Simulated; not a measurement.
# Antifluorite-type Li2O, size series (96 atoms) in motion, part 2 of 2

Wanted: a short trajectory of antifluorite-type Li2O, size series (96 atoms) with its pair distributions.

Kohn-Sham DFT, PBE, PAW (set soft_2), plane waves.

The cell: 32 O and 64 Li. The Brillouin zone is sampled at Γ only, in a cell whose shortest periodic width is 9 Å.

So far. Step 2 (Dynamics at 600 K): Over the second half of 400 fs the temperature averages 527 K, rising from about 467 to 581 K (means over the first and last quarter of that half). The conserved energy stays within 0.15 meV/atom, peak to peak. From first frame to last Li has the largest mean square displacement, 0.053 Å² at the end; the farthest move is 0.45 Å. The count of bonds goes from 256 in the first frame to 255 in the last, by one set of cutoffs: 1 pairs passed out of them and 0 came within.

## 3. Structure statistics late in the run

The g(r) is a mean over the second half; what follows it is taken at the last frame.

Density 2.03 g/cm³, 8.164 Å³ an atom.

Mean of 14 frames. g(r), total and by pair (bins of 0.2 Å):

| r (Å) | total | Li-Li | Li-O | O-O |
| --- | --- | --- | --- | --- |
| 1.60 | 0.01 | 0.00 | 0.02 | 0.00 |
| 1.80 | 1.12 | 0.00 | 2.53 | 0.00 |
| 2.00 | 2.54 | 0.27 | 5.46 | 0.00 |
| 2.20 | 1.81 | 2.43 | 1.65 | 0.00 |
| 2.40 | 1.15 | 2.44 | 0.15 | 0.00 |
| 2.60 | 0.17 | 0.36 | 0.01 | 0.00 |
| 2.80 | 0.04 | 0.09 | 0.00 | 0.00 |
| 3.00 | 0.51 | 0.94 | 0.00 | 0.82 |
| 3.20 | 1.77 | 2.38 | 0.00 | 6.46 |
| 3.40 | 1.22 | 1.75 | 0.11 | 3.56 |
| 3.60 | 0.87 | 0.42 | 1.50 | 0.18 |
| 3.80 | 2.14 | 0.66 | 4.17 | 0.00 |
| 4.00 | 1.42 | 1.15 | 2.05 | 0.00 |
| 4.20 | 0.32 | 0.52 | 0.19 | 0.01 |
| 4.40 | 0.20 | 0.35 | 0.00 | 0.41 |
| 4.60 | 0.56 | 0.74 | 0.06 | 1.81 |
| 4.80 | 0.73 | 0.61 | 0.90 | 0.51 |
| 5.00 | 1.68 | 1.41 | 2.37 | 0.01 |
| 5.20 | 1.40 | 1.99 | 1.17 | 0.02 |
| 5.40 | 0.77 | 1.37 | 0.14 | 0.90 |
| 5.60 | 1.25 | 1.70 | 0.10 | 4.01 |
| 5.80 | 1.24 | 1.12 | 1.10 | 2.29 |
| 6.00 | 1.11 | 0.22 | 2.25 | 0.13 |
| 6.20 | 0.44 | 0.14 | 0.85 | 0.06 |
| 6.40 | 0.42 | 0.53 | 0.13 | 1.15 |
| 6.60 | 0.96 | 0.81 | 1.00 | 1.40 |
| 6.80 | 1.75 | 1.34 | 2.54 | 0.14 |
| 7.00 | 1.29 | 1.57 | 1.29 | 0.24 |

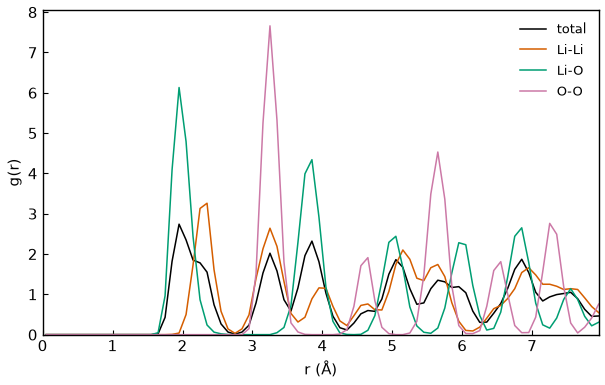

Pair distribution functions.

Bonds by pair of elements; cutoffs follow the first minimum of g(r), held within bounds set by covalent radii, and pairs that aren't listed don't count as bonded:

| pair A-B | cutoff (Å) | bonds | mean length (Å) | spread (Å) | shortest (Å) | B about A | A about B |
| --- | --- | --- | --- | --- | --- | --- | --- |
| Li-O | 2.58 | 255 | 2.00 | 0.135 | 1.73 | 3.98 | 7.97 |

How many atoms have how many bonded neighbours:

```csv
element,mean,3,4,7,8
Li,3.98,1,63,0,0
O,7.97,0,0,1,31
```

Bond angles (no mean is given where the spread exceeds 20°):

| angle | count | mean (°) | spread (°) |
| --- | --- | --- | --- |
| Li-O-Li | 889 | - | - |
| O-Li-O | 381 | 109 | 6.4 |

Bond length by coordination (bonds to H left out):

```
element  coordination  atoms  mean bond length (Å)
     Li             3      1                  1.98
     Li             4     63                  2.00
      O             7      1                  1.95
      O             8     31                  2.01
```

First main peaks of g(r), for some of the pairs, lie near 2.32 Å (Li-Li), 1.97 Å (Li-O) and 3.23 Å (O-O). With the cutoffs above, 98 % of Li atoms have 4 and 97 % of O atoms have 8 bonded neighbours.

## 4. Single point at the last frame

The last frame is solved again with fuller output, to read the electronic structure of a thermally displaced geometry.

input.yaml reads:

```yaml
crystal:
  lattice:
    - [9.22, 0.0, 0.0]
    - [0.0, 9.22, 0.0]
    - [0.0, 0.0, 9.22]
  atoms:
    - { symbol: O, position: [0.00307, 0.01064, 0.00156] }
    - { symbol: Li, position: [0.10502, 0.12664, 0.115] }
    - { symbol: Li, position: [0.35665, 0.39521, 0.37103] }
    - { symbol: O, position: [0.98656, 0.25303, 0.24735] }
    [... 86 atom lines left out ...]
    - { symbol: O, position: [0.75764, 0.48191, 0.75431] }
    - { symbol: Li, position: [0.86723, 0.59106, 0.88479] }
    - { symbol: Li, position: [0.64177, 0.88996, 0.61962] }
    - { symbol: O, position: [0.75645, 0.75029, 0.5055] }
    - { symbol: Li, position: [0.88804, 0.89454, 0.61365] }
    - { symbol: Li, position: [0.61824, 0.60977, 0.85294] }
kpoints:
  mp_grid: { grid: [1, 1, 1] }
hamiltonian:
  xc: pbe
scf:
  occupations: { method: fixed }
output:
  forces: true
  stress: true
  populations: intrinsic
  dos:
    method: { smearing: { sigma: 0.15 } }
    de: 0.1
    projected: { site_lists: { Li: [Li], O: [O] } }
  eigenvalues: true
  write_density: true
  write_potential: true
  volumetric_format: npy
  elf: true
```

Run with:

```console
$ dft run input.yaml --threads 4 --pin off --max-ram 8192MiB --backend cpu --events-out ev --progress --plain --runs-dir out
```

Numbers of over 12 decimals in the logs are rounded to 6 here.

Output:

```text
[...]
Crystal: 96 atoms, lattice volume = 783.777 Å³
Basis set: ecut = 420 eV, 15419 PW (Γ), exchange–correlation on 128×128×128 points (8 copies of the dense FFT grid, shifted against one another)
Bands: 288, of which v1, the nominal top of the filled ones, is band 192 counted from 1 (191 counted from 0)
Symmetry: 1 space group operations
[...]
k-points: 1
[...]
SCF iter   1: F=—  HF=-31347.724123 eV  |F-HF|=—  |Δ(HF+E_count)|=         —  Δρ=1.09e-3  dr2=9.63e-3  ethr=1.77e-3  ⟨swp⟩=4.0  Hψ=1012  notcnv=0  defer=93
[...]
SCF iter   7: F=-31347.710739 eV  HF=-31347.710739 eV  |F-HF|=4.48e-8  |Δ(HF+E_count)|=   2.11e-7  Δρ=3.42e-6  dr2=9.07e-8  ethr=2.60e-11  ⟨swp⟩=20.0  Hψ=2894  notcnv=0
SCF 1 converged in 7 iterations: F = -31347.710739 eV  dr2 = 9.07e-8
[...]
SCF converged after 7 iterations
Free energy (F): -31347.710739 eV
[...]
Internal energy: -31347.710739 eV  (E = F + TS)
E sigma→0 (E₀):  -31347.710739 eV
Fermi energy:    3.156257 eV
[...]
--- Forces (eV/Å), atoms counted from 1 ---
  atom   1  O     -0.73151362    -0.81028128    -0.49981481
  atom   2  Li     0.57152433     0.03257778     0.60222009
  atom   3  Li     0.73989757    -0.74103629     0.16406998
  atom   4  O      0.25222541    -0.18111182    -0.05167243
  atom   5  Li    -0.44508479     0.52447923     1.10738491
  atom   6  Li    -0.65551092    -0.52159073     0.35619893
  atom   7  O      0.73264556     0.11996096     0.29951120
  atom   8  Li     1.15266624    -0.95106418    -0.31934439
  atom   9  Li     0.15567159     0.52288845    -1.18913013
  atom  10  O      0.40338291     0.48124621    -0.32028352
  atom  11  Li    -0.71870287    -0.93425288     1.53674183
  atom  12  Li    -1.42401529    -0.44637679    -0.22730466
  atom  13  O      0.47405717    -0.49531995     0.35777310
  atom  14  Li    -0.01395936    -0.00455709     0.46397102
[...]
atom  95  Li     0.08619978    -0.59027869     0.38034658
  atom  96  Li     0.02636439     0.27816786     0.75672134
  max |Σ_I F_I| component: 7.15e-5 eV/Å
--- Stress (GPa, compression-positive) ---
        3.982906       0.104255      -0.051316
        0.104246       3.720817      -0.273794
       -0.051310      -0.273800       4.054854
  P = ⅓ Tr σ = 3.9195 GPa (39.195 kbar)
--- Band table (eV) ---
[...]
--- intrinsic populations: 96 sites ---
  site symbol       q [e]
     0      O      7.4560
     1     Li      2.2719
     2     Li      2.2744
[...]
95     Li      2.2826
  spilling = 0.000000 (of n_electrons = 384.000000)
```

Elapsed: 9.1 s, on 4 threads of Arm Neoverse V2, shared host; peak memory 0.93 GiB.

The run gave:

```
free energy                                      : -31347.7107 eV
free energy per atom                             : -326.5387 eV/atom
SCF cycles                                       : 7
pressure                                         : 3.92 GPa
r.m.s. force component                           : 0.6196 eV/Å
longest force                                    : 2.134 eV/Å
Fermi energy                                     : 3.156 eV
gap (highest filled to lowest empty level) : 4.691 eV
```

Neighbours are counted within 2.58 Å (Li-O), the cutoffs taken from the dynamics.

Length of the force by element and coordination:

```csv
element,coordination,atoms,mean length of the force (eV/Å),spread,least,most
Li,all,64,0.942,0.410,0.164,2.13
Li,3,1,0.906,0,0.906,0.906
Li,4,63,0.943,0.413,0.164,2.13
O,all,32,1.07,0.434,0.289,2.05
O,7,1,0.767,0,0.767,0.767
O,8,31,1.08,0.437,0.289,2.05
```

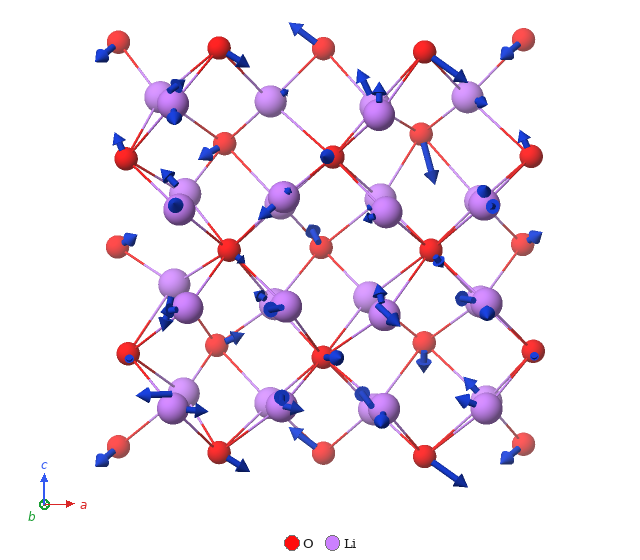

Forces as arrows; the longest in the cell is 2.13 eV/Å. Drawn is a slice 4 Å thick, seen along the normal of the ac plane.

Intrinsic-atomic-orbital charges by element and coordination:

```csv
element,coordination,atoms,mean charge (e),spread,least,most
Li,all,64,0.725,0.0042,0.715,0.734
Li,3,1,0.715,0,0.715,0.715
Li,4,63,0.725,0.004,0.716,0.734
O,all,32,-1.45,0.0091,-1.47,-1.42
O,7,1,-1.45,0,-1.45,-1.45
O,8,31,-1.45,0.0093,-1.47,-1.42
```

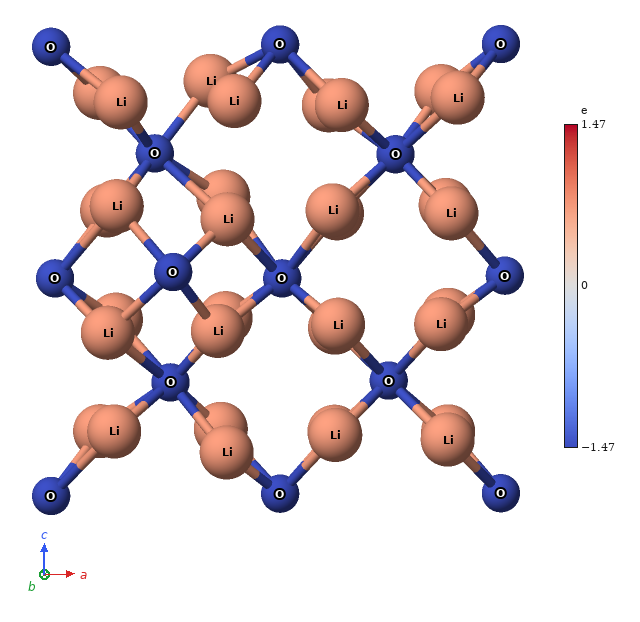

Atoms coloured by intrinsic-atomic-orbital charge. Drawn is a slice 4 Å thick, seen along the normal of the ac plane.

Density of states as counts of states in windows of 1 eV (from the Fermi level), total and the larger projections:

```
from (eV)  to (eV)  total   O p  Li s   O s
      -18      -17    0.0   0.0   0.0   0.0
      -17      -16    0.9   0.0   0.1   0.7
      -16      -15   56.5   0.0   6.3  49.9
      -15      -14    6.7   0.0   0.5   6.1
      -14       -4    0.0   0.0   0.0   0.0
       -4       -3    3.0   2.3   0.6   0.0
       -3       -2   36.6  30.1   4.7   0.3
       -2       -1   83.4  75.4   5.8   0.3
       -1        0   66.4  63.7   0.9   0.1
        0        1    2.7   2.6   0.0   0.0
        1        4    0.0   0.0   0.0   0.0
        4        5    7.0   0.2   2.1   0.5
```

With fixed occupations the program's Fermi level is the highest filled level; weight inside the gap is the broadening of levels at its edges.

The stored curve holds about 256 of the 384 electrons; the rest, give or take the few that broadening carries across the Fermi level, lie in deeper levels below its range.

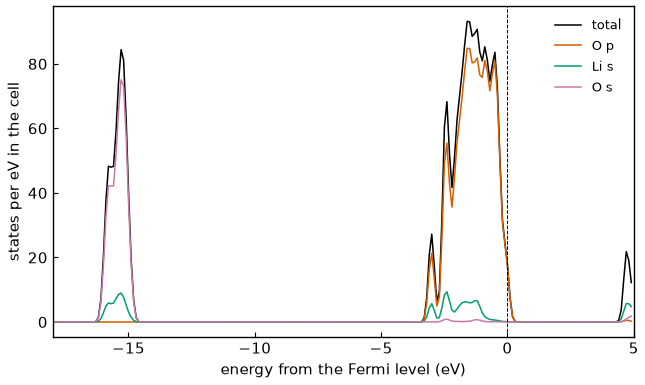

Total and projected density of states, with the broadening of the input.

The levels nearest the highest filled one (over half full), pooled over k-points and spins:

```
level less the highest filled one (eV)  occupation
                                -0.342           2
                                -0.288           2
                                -0.271           2
                                -0.112           2
                               -0.0717           2
                                     0           2
                                  4.69           0
                                  4.71           0
                                  4.75           0
                                  4.94           0
                                  5.64           0
                                  5.75           0
```

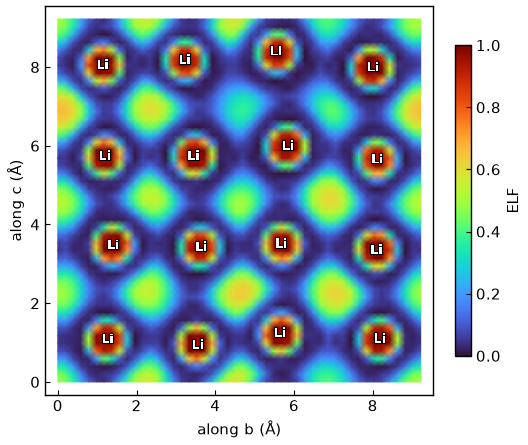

ELF in the bc plane at fractional x = 0.375, with atoms of Li within 0.2 Å of it. It is the smooth field of the valence electrons, not physical close to the nuclei.

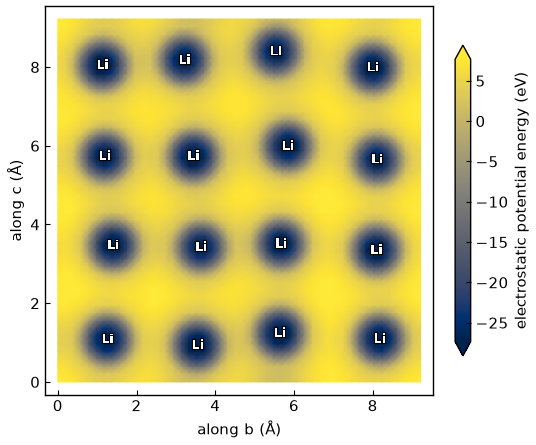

Electrostatic potential energy in the bc plane at fractional x = 0.375, with atoms of Li within 0.2 Å of it. With pseudopotentials it is smooth inside the atoms' cores, unlike the true potential.

Mean intrinsic-atomic-orbital charges: Li +0.72, O -1.45 e.

The surroundings of O88, which has 7 bonded neighbours where the commonest count for O is 8, nearest first, numbered as they follow in the input and with coordinates relative to it.

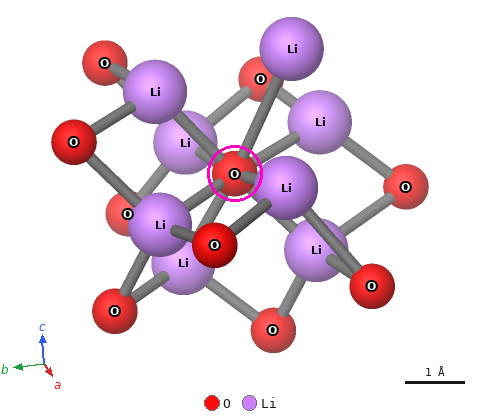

The atoms of the table, within 3.4 Å (arrows a, b, c point along x, y, z); some may hide others; the central atom is ringed.

```
atom      x      y      z  distance (Å)  bonds  intrinsic-atomic-orbital charge (e)     Fx     Fy  Fz (eV/Å)
 O88   0.00   0.00   0.00          0.00      7                                -1.45  -0.29  -0.70       0.08
Li89   1.04   1.04   1.05          1.81      4                                 0.73  -0.46   0.07       0.98
Li42  -1.19  -1.12  -0.81          1.83      4                                 0.72  -0.62  -0.11      -0.52
Li47  -1.11   1.14  -1.15          1.97      4                                 0.72   0.12  -0.08       0.21
Li96   0.95  -1.35   1.07          1.97      4                                 0.72   0.03   0.28       0.76
Li86   1.14  -1.11  -1.17          1.97      4                                 0.72  -0.43   0.18      -0.17
Li93   1.17   1.23  -1.08          2.01      4                                 0.72  -0.13  -0.04      -0.09
Li39  -1.35   1.04   1.19          2.07      4                                 0.72   0.26   0.01       0.16
Li44  -1.48  -1.43   1.60          2.60      3                                 0.71  -0.29   0.26      -0.82
 O94   2.23  -0.05  -2.13          3.08      8                                -1.45   0.31   0.29      -0.45
 O49  -0.07   2.14   2.29          3.13      8                                -1.44  -1.00   0.18       0.76
 O46  -2.37  -0.05  -2.10          3.17      8                                -1.46   0.32  -0.09      -0.26
 O61  -0.11   2.22  -2.25          3.17      8                                -1.45  -0.27   1.07       0.58
 O82   2.08  -0.14   2.40          3.17      8                                -1.45   1.31  -0.34      -0.93
 O67   2.17   2.35   0.31          3.21      8                                -1.46   0.39  -0.49      -1.53
 O19  -2.30   2.31   0.12          3.27      8                                -1.45  -0.77  -0.52      -0.40
 O85  -0.07  -2.30  -2.39          3.32      8                                -1.45   0.01  -0.72       1.92
 O91   2.24  -2.53   0.16          3.38      8                                -1.45  -0.48   0.26      -0.33
```

The column of bonds counts only the pairs Li-O within 2.58 Å; other neighbours, such as metal atoms beside each other in a compound, aren't counted, and periodic images can show an atom twice.

## 5. A changed input

A doubtful change is made on purpose, to see how the program answers.

This step: Kohn-Sham DFT, PBE, PAW (set soft_2), localised support functions (medium).

input.yaml, the sections that differ from step 4:

```yaml
scf:
  occupations: { method: fixed }
  eigensolver: { kind: { support_functions: { accuracy: medium, spacing: 0.45 } } }
  max_iter: 60
output:
  forces: true
# crystal, kpoints, hamiltonian: as in step 4
```

Output:

```text
Warning: scf.eigensolver.kind.support_functions: disabling space-group detection — the functions' gradient is summed over unrotated k-points, so no spatial operation reduces the k-mesh or symmetrises the density; time reversal is kept, so that k and −k are solved as one point where they differ and the mesh holds both, and exact exchange and, on two spinor components, a DFT+U term hold to it where the run has them: [...]
Warning: basis.ecutwfc = 464 eV, auto-derived: no grid that the accuracy of the support functions lays serves the files at the lower one that their records recommend; a deck with other species or settings can derive another value
settings of this run that can trade accuracy for cost: scf.eigensolver.kind.support_functions [...]
[...]
Crystal: 96 atoms, lattice volume = 783.777 Å³
Basis set: ecut = 464 eV, 17845 PW (Γ), exchange–correlation on 144×144×144 points (8 copies of the dense FFT grid, shifted against one another)
Bands: 231, of which v1, the nominal top of the filled ones, is band 192 counted from 1 (191 counted from 0)
Symmetry: 1 space group operations
k-points: 1
[...]
SCF iter   1: F=—  HF=-31286.899665 eV  |F-HF|=—  |Δ(HF+E_count)|=         —  Δρ=7.39e-2  dr2=1.97e1  ethr=1.00e-1
[...]
SCF iter  11: F=-31307.639520 eV  HF=-31307.639520 eV  |F-HF|=1.98e-8  |Δ(HF+E_count)|=   3.49e-4  Δρ=7.67e-6  dr2=5.05e-7  ethr=1.89e-9
SCF 1 converged in 11 iterations: F = -31307.642269 eV  dr2 = 5.05e-7
[...]
SCF converged after 11 iterations
Stability not checked: this state was not tested for a lower state beside it, because the mixer in use, unlike msr1, does not test its closes by its own steps (another_mixer; see scf.mixing.algorithm and scf.lower_state_search)
Free energy (F): -31307.642269 eV
[...]
Internal energy: -31307.642269 eV  (E = F + TS)
E sigma→0 (E₀):  -31307.642269 eV
Fermi energy:    3.229033 eV
[...]
--- Forces (eV/Å), atoms counted from 1 ---
  atom   1  O      0.25147983     1.16250136    -0.00450448
  atom   2  Li     0.59512451     0.04046869     0.55573335
  atom   3  Li     0.71981237    -0.75552442     0.16685735
  atom   4  O     -1.45769470     0.93325016    -1.00391800
  atom   5  Li    -0.53231035     0.45841382     1.17216018
  atom   6  Li    -0.68780081    -0.42783395     0.28593404
  atom   7  O     -0.63331213     2.11903751     0.46803038
  atom   8  Li     1.14101054    -1.04341750    -0.32601521
  atom   9  Li     0.16885371     0.46562005    -1.23548170
  atom  10  O     -0.30464277    -1.12073839     0.94500356
  atom  11  Li    -0.81803703    -0.92689742     1.56915678
  atom  12  Li    -1.43177878    -0.45481060    -0.23670525
  atom  13  O      0.89071244     1.12809899    -1.20737025
  atom  14  Li    -0.04638910    -0.03947238     0.38628193
[...]
atom  95  Li     0.15985842    -0.60558719     0.34196680
  atom  96  Li    -0.03474769     0.21219289     0.79102907
  max |Σ_I F_I| component: 1.25e1 eV/Å
--- Band table (eV) ---
[...]
guard bands above this table: 31 of the run's 231 bands (output.publish_guard_bands: true publishes all)
[...]
```

Elapsed: 58 s, on 4 threads; peak memory 1.8 GiB; 3.7 min of CPU time.

The program notes that the band table was not solved further than the SCF left it, the forces don't sum to zero within tolerance and the grid leaves an egg-box force.

The SCF closed, but on a changed input, so its numbers are not taken as the system's.

The fault in the input: a grid far too coarse (support_functions.accuracy = "medium" and support_functions.spacing = 0.45). The fix is to leave the spacing at the level's default.

Against the single point at the last frame:

| Quantity | Value |
| --- | --- |
| r.m.s. difference of force components | 868.2 meV/Å |
| longest difference of force vectors | 3183 meV/Å |
| force difference over r.m.s. force | 140.1 % |
| energy difference | 417.4 meV/atom |
| gap difference | -0.0729 eV |

## 6. Summary of results

```yaml
mean_temperature_second_half: 527.4 K
temperature_swing_second_half: 61.28 K
slope_of_the_conserved_energy_against_time_by_least_squares: 0.1877 meV/atom/ps
free_energy_per_atom: -326.5387 eV/atom
density: 2.026 g/cm³
pressure: 3.92 GPa
r_m_s_force_component: 0.6196 eV/Å
spacing_of_highest_filled_and_lowest_empty_level: 4.691 eV
wall_time_of_the_3_dft_runs: 18 min
```

In words: Over the second half of 400 fs the temperature averages 527 K, rising from about 467 to 581 K (means over the first and last quarter of that half). The conserved energy stays within 0.15 meV/atom, peak to peak. The count of bonds goes from 256 in the first frame to 255 in the last, by one set of cutoffs: 1 pairs passed out of them and 0 came within. The run spans 0.40 ps, too short for its means to be equilibrium values. With the cutoffs above, 98 % of Li atoms have 4 and 97 % of O atoms have 8 bonded neighbours. The highest filled and lowest empty levels differ by 4.69 eV at Γ alone; the mesh holds the band edges only if they fold onto it, so the gap at this level can be narrower or closed, while semilocal functionals tend to narrow gaps against experiment.

What to keep in mind: The pressure of 3.9 GPa is that of one thermal frame at a volume set beforehand, without the kinetic term.

[Logs are printed without paths, hosts, clocks, repeated set-up lines and the standing remarks that a program may print on its own settings, such as how far it seeks lower states.]

[Hosts, paths, dates, database ids (printed as entryN), source tags and the programs' standing remarks are cut or masked in the printed files.]
